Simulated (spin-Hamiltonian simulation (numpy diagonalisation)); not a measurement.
# Angular dependence of the EPR lines of Mo⁵⁺

Each point is a computed resonance of Mo⁵⁺ at 34 GHz for one direction of the field in the zy plane. Spin S = 1/2; g = 1.9597, 1.9782 and 1.9364 along x, y and z. Nuclei are left out.

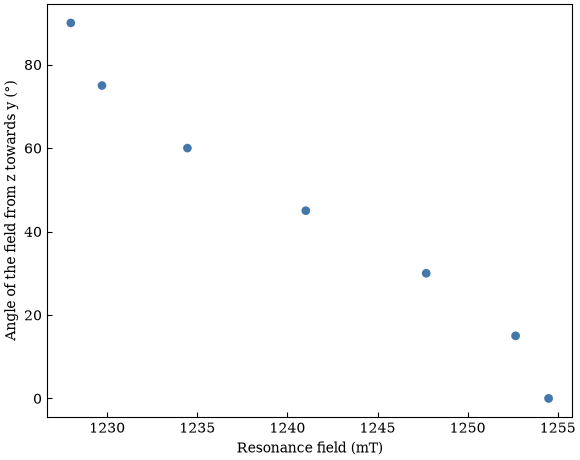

A spin 1/2 has one line at each angle. It sits at 1254.5 mT with the field along z and at 1228.0 mT along y, which gives g = 1.936 and 1.978 by hν = g μ_B B. In between g follows g² = gz² cos²θ + gy² sin²θ.
